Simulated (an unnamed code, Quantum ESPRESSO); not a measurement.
# Cd(0001), 4 layers, one monolayer of H on top sites against a metal electrode, part 4 of 5

How does the Fermi level of Cd(0001), 4 layers, one monolayer of H on top sites move as charge is added against a counter-electrode?

Quantum ESPRESSO 7.5; plane-wave DFT, PBE, GBRV ultrasoft pseudopotentials; geometry by the unnamed code with PAW datasets.

So far. Step 8 (SCF with pw.x: charge 0.0461 e): The electrode's potential over the Fermi level goes from 8.316 to 10.887 eV, the far face's from 3.679 to 3.677 eV. Step 8 (SCF with pw.x: charge 0.0461 e): Gauss's law asks for a slope of 180.95 q/A = 1.085 eV/Å in the gap; the run gives 1.084.

## 10. Self-consistent run: constant Fermi level -4.5 eV

GC-SCF turns the question round: the Fermi level is set (gcscf_mu, against the electrode) and the charge is found.

mu0.in reads:

```
&control
  prefix = 'mu0'
  outdir = './out'
  pseudo_dir = './pseudo'
  calculation = 'scf'
  tprnfor = .true.
/
&system
  ibrav = 0
  nat = 5
  ntyp = 2
  ecutwfc = 40
  ecutrho = 200
  occupations = 'smearing'
  smearing = 'mv'
  degauss = 0.02
  assume_isolated = 'esm'
  esm_bc = 'bc3'
  lgcscf = .true.
  gcscf_mu = -4.5
  gcscf_conv_thr = 0.001
/
&electrons
  conv_thr = 1e-09
  mixing_beta = 0.2
  electron_maxstep = 160
  mixing_mode = 'TF'
  diagonalization = 'rmm-davidson'
  diago_rmm_conv = .false.
  diago_full_acc = .true.
/
ATOMIC_SPECIES
  Cd  112.4140  cd_pbe_v1.uspp.F.UPF
  H   1.0080  h_pbe_v1.4.uspp.F.UPF
CELL_PARAMETERS angstrom
  2.98000000001292 0.00000000000000 0.00000000000000
  1.49000000000646 2.58075570328881 0.00000000000000
  0.00000000000000 0.00000000000000 26.43042000000000
ATOMIC_POSITIONS crystal
  Cd  0.666666666667 0.666666666667 -0.071533036008
  Cd  0.000000000000 0.000000000000 0.034789148792
  Cd  0.666666666667 0.666666666667 0.143426726504
  Cd  -0.000000000000 0.000000000000 0.243069825668
  H   -0.000000000000 0.000000000000 0.308002982380
K_POINTS automatic
  12 12 1 0 0 0
```

Run with:

```bash
$ OMP_NUM_THREADS=1 mpirun -n 4 pw.x -nk 4 -in mu0.in > mu0.out
```

What it wrote:

```text
[banner, memory and clock lines left out]
Program PWSCF v.7.5 starts
[citation notice left out]

[...]
Message from routine iosys:
[...]
Message from routine setup:
[...]
bravais-lattice index     =            0
     lattice parameter (alat)  =       5.6314  a.u.
     unit-cell volume          =    1371.7148 (a.u.)^3
     number of atoms/cell      =            5
     number of atomic types    =            2
     number of electrons       =        49.00
     number of Kohn-Sham states=           30
     kinetic-energy cutoff     =      40.0000  Ry
     charge density cutoff     =     200.0000  Ry
     scf convergence threshold =      1.0E-09
     mixing beta               =       0.2000
     number of iterations used =            8  TF        mixing
     Exchange-correlation=  SLA  PW   PBX  PBC
                           (   1   4   3   4   0   0   0)

     Effective Screening Medium Method
     Boundary Conditions: Vacuum-Slab-Metal
     total charge in unit cell        =   0.0000
     grid points for fit at edges     =        4

     >>>>> Grand-Canonical SCF is activated <<<<<
     Initial Total Charge  =     0.000000 e
     Target Fermi Energy   =    -4.500000 eV
     Thr. of Fermi Energy  =     0.001000 eV
     Wave-shift of Kerker  =     0.400000 bohr^-1
     Wave-shift of Hartree =     1.500000 bohr^-1
     Mixing Rate of Fermi  =     0.050000

[...]
PseudoPot. # 1 for Cd read from file:
     ./pseudo/cd_pbe_v1.uspp.F.UPF
     Pseudo is Ultrasoft + core correction, Zval = 12.0
     Generated by new atomic code, or converted to UPF format
     Using radial grid of  889 points,  6 beta functions with:
                l(1) =   0
                l(2) =   0
                l(3) =   1
                l(4) =   1
                l(5) =   2
                l(6) =   2
     Q(r) pseudized with  6 coefficients,  rinner =    1.000   1.000   1.000
                                                       1.000   1.000

     PseudoPot. # 2 for H  read from file:
     ./pseudo/h_pbe_v1.4.uspp.F.UPF
     Pseudo is Ultrasoft, Zval =  1.0
     Generated by new atomic code, or converted to UPF format
     Using radial grid of  615 points,  2 beta functions with:
                l(1) =   0
                l(2) =   0
     Q(r) pseudized with  8 coefficients,  rinner =    0.700

     atomic species   valence    mass     pseudopotential
     Cd               12.00   112.41400     Cd( 1.00)
     H                 1.00     1.00800     H ( 1.00)

      6 Sym. Ops. (no inversion) found

[...]
number of k points=    19  Marzari-Vanderbilt smearing, width (Ry)=  0.0200
[...]
Dense  grid:    65541 G-vectors     FFT dimensions: (  25,  25, 225)

     Smooth grid:    46893 G-vectors     FFT dimensions: (  24,  24, 216)

     Check: negative core charge=   -0.000001

     Initial potential from superposition of free atoms

     starting charge      46.9998, renormalised to      49.0000

     negative rho (up, down):  8.921E-02 0.000E+00
     Starting wfcs are   37 randomized atomic wfcs

     Self-consistent Calculation

     iteration #  1     ecut=    40.00 Ry     beta= 0.20
     Davidson diagonalization with overlap
     ethr =  1.00E-05,  avg # of iterations = 79.3

     negative rho (up, down):  8.570E-02 0.000E+00

     total energy              =    -459.96481146 Ry
     estimated scf accuracy    <       0.38002005 Ry

     total charge of GC-SCF    =      -0.00360889 e
     the Fermi energy          =      -6.45657976 eV
                        (error :       1.95657976 eV)

     iteration #  2     ecut=    40.00 Ry     beta= 0.20
[...]
negative rho (up, down):  8.242E-02 0.000E+00

[...]
total energy              =    -459.95187930 Ry
     estimated scf accuracy    <       0.17877139 Ry

     total charge of GC-SCF    =      -0.00360277 e
     the Fermi energy          =      -4.49785643 eV
                        (error :       0.00214357 eV)

     iteration #  3     ecut=    40.00 Ry     beta= 0.20
     RMM-DIIS diagonalization
[...]
negative rho (up, down):  8.254E-02 0.000E+00

[...]
total energy              =    -459.96191821 Ry
     estimated scf accuracy    <       0.02901090 Ry

     total charge of GC-SCF    =      -0.00431901 e
     the Fermi energy          =      -5.22213087 eV
                        (error :       0.72213087 eV)

     iteration #  4     ecut=    40.00 Ry     beta= 0.20
     RMM-DIIS diagonalization
[...]
negative rho (up, down):  9.040E-02 0.000E+00

[...]
total energy              =    -459.96442104 Ry
     estimated scf accuracy    <       0.00580415 Ry

     total charge of GC-SCF    =      -0.00731663 e
     the Fermi energy          =      -5.24257981 eV
                        (error :       0.74257981 eV)

     iteration #  5     ecut=    40.00 Ry     beta= 0.20
[...]
negative rho (up, down):  9.120E-02 0.000E+00

[...]
total energy              =    -459.96672823 Ry
     estimated scf accuracy    <       0.00201565 Ry

     total charge of GC-SCF    =      -0.00755723 e
     the Fermi energy          =      -4.50999554 eV
                        (error :       0.00999554 eV)

     iteration #  6     ecut=    40.00 Ry     beta= 0.20
     RMM-DIIS diagonalization
[...]
negative rho (up, down):  9.131E-02 0.000E+00

[...]
total energy              =    -459.96786377 Ry
     estimated scf accuracy    <       0.00029166 Ry

     total charge of GC-SCF    =      -0.00783096 e
     the Fermi energy          =      -4.68089906 eV
                        (error :       0.18089906 eV)

[...]
iteration # 24     ecut=    40.00 Ry     beta= 0.20
     RMM-DIIS diagonalization
     c_bands:  1 eigenvalues not converged
     c_bands:  1 eigenvalues not converged
[...]
negative rho (up, down):  8.831E-02 0.000E+00

[...]
total energy              =    -459.96748164 Ry
     estimated scf accuracy    <          3.2E-09 Ry

     total charge of GC-SCF    =      -0.01159983 e
     the Fermi energy          =      -4.50253793 eV
                        (error :       0.00253793 eV)

     iteration # 25     ecut=    40.00 Ry     beta= 0.20
[...]
c_bands:  1 eigenvalues not converged
[...]
negative rho (up, down):  8.827E-02 0.000E+00

[...]
total energy              =    -459.96780232 Ry
     estimated scf accuracy    <          2.2E-09 Ry

     total charge of GC-SCF    =      -0.01161567 e
     the Fermi energy          =      -4.50130213 eV
                        (error :       0.00130213 eV)

     iteration # 26     ecut=    40.00 Ry     beta= 0.20
     RMM-DIIS diagonalization
     c_bands:  1 eigenvalues not converged
[...]
negative rho (up, down):  8.823E-02 0.000E+00

[...]
total energy              =    -459.96807913 Ry
     estimated scf accuracy    <          1.2E-09 Ry

     total charge of GC-SCF    =      -0.01162946 e
     the Fermi energy          =      -4.50058489 eV
                        (error :       0.00058489 eV)

     iteration # 27     ecut=    40.00 Ry     beta= 0.20
     RMM-DIIS diagonalization
     c_bands:  1 eigenvalues not converged
     c_bands:  1 eigenvalues not converged
[...]
negative rho (up, down):  8.819E-02 0.000E+00

[...]
End of self-consistent calculation

          k = 0.0000 0.0000 0.0000 (  5921 PWs)   bands (ev):

   -14.4667 -14.3611 -14.1956 -14.1630 -13.8853 -13.8853 -13.8386 -13.8386
   -13.6839 -13.6839 -13.6258 -13.6258 -13.3015 -13.2793 -13.2793 -13.1802
   -13.1802 -13.0419 -13.0419 -12.8749 -12.8749 -12.5145 -11.0816  -9.4866
    -7.3458  -4.7564  -2.2651  -1.2746  -0.8371   0.2815

          k = 0.0000 0.0962 0.0000 (  5879 PWs)   bands (ev):

   -14.3970 -14.2914 -14.1285 -14.1102 -13.9083 -13.8644 -13.8230 -13.7768
   -13.7101 -13.6561 -13.6226 -13.5679 -13.3565 -13.2951 -13.2865 -13.1924
   -13.1898 -13.1123 -13.0476 -12.9028 -12.8805 -12.3085 -10.9062  -9.3299
    -7.1335  -4.6029  -2.1184  -1.1166  -0.6774   0.4382

[...]
the Fermi energy is    -4.5000 ev

!    total energy              =    -459.96830647 Ry
     estimated scf accuracy    <          5.5E-10 Ry

!    total charge of GC-SCF    =      -0.01163099 e
     smearing contrib. (-TS)   =      -0.00031003 Ry
     internal energy E=F+TS    =    -459.96799643 Ry

     The total energy is F=E-TS. E is the sum of the following terms:
     one-electron contribution =  -37151.71372080 Ry
     hartree contribution      =   18596.43834690 Ry
     xc contribution           =    -158.14127560 Ry
     ewald contribution        =   18253.44480620 Ry
     pot.stat. contrib. (-muN) =       0.00384688 Ry

     convergence has been achieved in  27 iterations

     negative rho (up, down):  8.819E-02 0.000E+00

     Forces acting on atoms (cartesian axes, Ry/au):

     atom    1 type  1   force =     0.00000000    0.00000000   -0.00465318
     atom    2 type  1   force =     0.00000000    0.00000000    0.00423516
     atom    3 type  1   force =     0.00000000    0.00000000   -0.00002463
     atom    4 type  1   force =     0.00000000    0.00000000   -0.00133788
     atom    5 type  2   force =     0.00000000    0.00000000    0.00169229

     Total force =     0.006652     Total SCF correction =     0.000273

[...]
```

Hardware: 4 MPI ranks of Arm Neoverse V2, shared host.

Read from the output:

```
Fermi energy                                                   : -4.5 eV
charge found by GC-SCF                                         : -0.01163 e
vacuum line at the lower end of the cell, over the Fermi level : 3.684 eV
slope of the potential above                                   : -0.2734 eV/Å
vacuum line at the upper end of the cell, over the Fermi level : 4.500 eV
```

The potential energy, planar mean oscillates, so the rows of the table below give means over windows of 2.82 Å about each position, cut where the curve ends. Its maxima inside the range that stand out by 2 % of the span (Å: eV): -0.5: 1.06, 2.4: 1.31, 5.0: 0.556, 9.5: 5.42. Its minima: -1.9: -14.1, 0.9: -14.2, 3.8: -14.3, 6.5: -14.1.

Electrostatic potential energy of an electron; zero at the Fermi level. Potential energy, planar mean against z; means over each step:

```csv
z (Å),"potential energy, planar mean (eV)"
-11.75,3.68
-8.93,3.68
-6.11,3.68
-3.29,-1.23
-0.47,-6.03
2.35,-5.69
5.17,-7.06
7.99,0.423
10.81,5.14
```

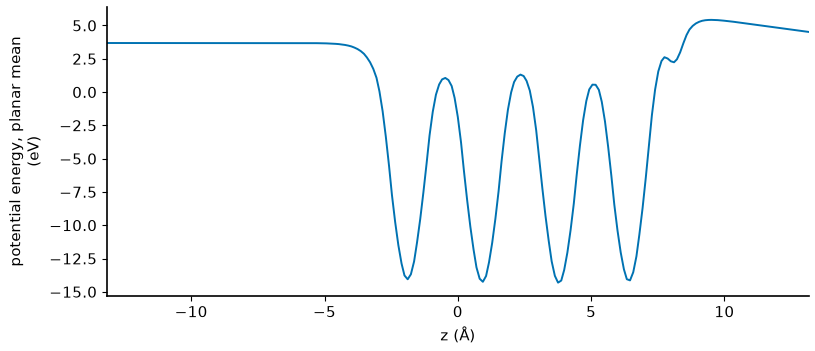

Potential energy, planar mean, plotted against z.

Gauss's law asks for a slope of 180.95 q/A = -0.274 eV/Å in the gap; the run gives -0.273.

## 11. Ground state: constant Fermi level -3.0 eV

mu1.in, as its differences from the input of step 10:

```diff
@@ -1,3 +1,3 @@
 &control
-  prefix = 'mu0'
+  prefix = 'mu1'
   outdir = './out'
@@ -19,3 +19,3 @@
   lgcscf = .true.
-  gcscf_mu = -4.5
+  gcscf_mu = -3.0
   gcscf_conv_thr = 0.001
```

Run with:

```bash
$ OMP_NUM_THREADS=1 mpirun -n 4 pw.x -nk 4 -in mu1.in > mu1.out
```

What it wrote:

```text
[banner, memory and clock lines left out]
Program PWSCF v.7.5 starts
[...]
Message from routine iosys:
[...]
Message from routine setup:
[...]
number of electrons       =        49.00
     number of Kohn-Sham states=           30
     kinetic-energy cutoff     =      40.0000  Ry
     charge density cutoff     =     200.0000  Ry
[...]
number of k points=    19  Marzari-Vanderbilt smearing, width (Ry)=  0.0200
[...]
Dense  grid:    65541 G-vectors     FFT dimensions: (  25,  25, 225)
[...]
negative rho (up, down):  8.921E-02 0.000E+00
     Starting wfcs are   37 randomized atomic wfcs
[...]
negative rho (up, down):  8.570E-02 0.000E+00
[...]
estimated scf accuracy    <       0.37942462 Ry
[...]
the Fermi energy          =      -6.38157976 eV
[...]
negative rho (up, down):  8.264E-02 0.000E+00
[...]
estimated scf accuracy    <       0.18007088 Ry
[...]
the Fermi energy          =      -3.88274632 eV
[...]
negative rho (up, down):  8.240E-02 0.000E+00
[...]
estimated scf accuracy    <       0.03713072 Ry
[...]
the Fermi energy          =      -4.57454219 eV
[...]
negative rho (up, down):  8.969E-02 0.000E+00
[...]
estimated scf accuracy    <       0.00594760 Ry
[...]
the Fermi energy          =      -4.47619835 eV
[...]
negative rho (up, down):  9.098E-02 0.000E+00
[...]
estimated scf accuracy    <       0.00362848 Ry
[...]
the Fermi energy          =      -3.22878084 eV
[...]
negative rho (up, down):  9.150E-02 0.000E+00
[...]
estimated scf accuracy    <       0.00067414 Ry
[...]
the Fermi energy          =      -3.37650757 eV
[...]
negative rho (up, down):  9.135E-02 0.000E+00
[...]
estimated scf accuracy    <       0.00014699 Ry
[...]
the Fermi energy          =      -3.48313639 eV
[...]
negative rho (up, down):  9.096E-02 0.000E+00
[...]
estimated scf accuracy    <       0.00013499 Ry
[...]
the Fermi energy          =      -3.45979064 eV
[...]
negative rho (up, down):  9.092E-02 0.000E+00
[...]
estimated scf accuracy    <       0.00001878 Ry
[...]
the Fermi energy          =      -3.23205305 eV
[...]
negative rho (up, down):  9.081E-02 0.000E+00
[...]
estimated scf accuracy    <       0.00001533 Ry
[...]
the Fermi energy          =      -3.16572026 eV
[...]
negative rho (up, down):  9.067E-02 0.000E+00
[...]
estimated scf accuracy    <       0.00000652 Ry
[...]
the Fermi energy          =      -3.11570409 eV
[...]
negative rho (up, down):  9.052E-02 0.000E+00
[...]
estimated scf accuracy    <       0.00000280 Ry
[...]
the Fermi energy          =      -3.10409195 eV
[...]
negative rho (up, down):  9.030E-02 0.000E+00
[...]
estimated scf accuracy    <       0.00000122 Ry
[...]
the Fermi energy          =      -3.07090730 eV
[...]
negative rho (up, down):  9.011E-02 0.000E+00
[...]
estimated scf accuracy    <       0.00000068 Ry
[...]
the Fermi energy          =      -3.06049851 eV
[...]
negative rho (up, down):  8.968E-02 0.000E+00
[...]
estimated scf accuracy    <       0.00000046 Ry
[...]
the Fermi energy          =      -3.04851818 eV
[...]
negative rho (up, down):  8.950E-02 0.000E+00
[...]
estimated scf accuracy    <       0.00000019 Ry
[...]
the Fermi energy          =      -3.03906081 eV
[...]
negative rho (up, down):  8.915E-02 0.000E+00
[...]
estimated scf accuracy    <       0.00000012 Ry
[...]
the Fermi energy          =      -3.03655318 eV
[...]
negative rho (up, down):  8.896E-02 0.000E+00
[...]
estimated scf accuracy    <       0.00000005 Ry
[...]
the Fermi energy          =      -3.02735306 eV
[...]
negative rho (up, down):  8.886E-02 0.000E+00
[...]
estimated scf accuracy    <       0.00000004 Ry
[...]
the Fermi energy          =      -3.02288115 eV
[...]
negative rho (up, down):  8.858E-02 0.000E+00
[...]
estimated scf accuracy    <       0.00000003 Ry
[...]
the Fermi energy          =      -3.01904216 eV
[...]
negative rho (up, down):  8.854E-02 0.000E+00
[...]
estimated scf accuracy    <       0.00000001 Ry
[...]
the Fermi energy          =      -3.00808774 eV
[...]
negative rho (up, down):  8.847E-02 0.000E+00
[...]
estimated scf accuracy    <          8.0E-09 Ry
[...]
the Fermi energy          =      -3.00650387 eV
[...]
negative rho (up, down):  8.840E-02 0.000E+00
[...]
estimated scf accuracy    <          5.8E-09 Ry
[...]
the Fermi energy          =      -3.00411446 eV
[...]
negative rho (up, down):  8.836E-02 0.000E+00
[...]
estimated scf accuracy    <          4.3E-09 Ry
[...]
the Fermi energy          =      -3.00186740 eV
[...]
negative rho (up, down):  8.825E-02 0.000E+00
[...]
estimated scf accuracy    <          3.3E-09 Ry
[...]
the Fermi energy          =      -3.00036627 eV
[...]
negative rho (up, down):  8.825E-02 0.000E+00
[...]
estimated scf accuracy    <          1.5E-09 Ry
[...]
the Fermi energy          =      -2.99932010 eV
[...]
negative rho (up, down):  8.821E-02 0.000E+00
[...]
estimated scf accuracy    <          1.2E-09 Ry
[...]
the Fermi energy          =      -2.99950830 eV
[...]
negative rho (up, down):  8.818E-02 0.000E+00
[...]
the Fermi energy is    -2.9991 ev
!    total energy              =    -459.97045910 Ry
     estimated scf accuracy    <          5.1E-10 Ry
!    total charge of GC-SCF    =      -0.02552401 e
     smearing contrib. (-TS)   =      -0.00040564 Ry
     internal energy E=F+TS    =    -459.97005346 Ry
[...]
one-electron contribution =  -37157.08619598 Ry
     hartree contribution      =   18601.81483946 Ry
     xc contribution           =    -158.14913108 Ry
     ewald contribution        =   18253.44480620 Ry
[...]
convergence has been achieved in  28 iterations
     negative rho (up, down):  8.818E-02 0.000E+00
[...]
Total force =     0.007218     Total SCF correction =     0.000596
[...]
```

Numbers from this step:

```
Fermi energy                                                   : -2.999 eV
charge found by GC-SCF                                         : -0.02552 e
vacuum line at the lower end of the cell, over the Fermi level : 3.683 eV
slope of the potential above                                   : -0.5999 eV/Å
vacuum line at the upper end of the cell, over the Fermi level : 3.000 eV
```

Gauss's law asks for a slope of 180.95 q/A = -0.601 eV/Å in the gap; the run gives -0.600.

(Part 4 of 5 ends here.)

[Logs are printed without paths, hosts, clocks, repeated set-up lines and the standing remarks that a program may print on its own settings, such as how far it seeks lower states.]

[Hosts, paths, dates, database ids (printed as entryN), source tags and the programs' standing remarks are cut or masked in the printed files.]

[Maps of the electrostatic potential energy from the unnamed code leave out the sawtooth potential of an applied field or a dipole correction, so their vacuum need not be flat; planar profiles and work functions include it.]
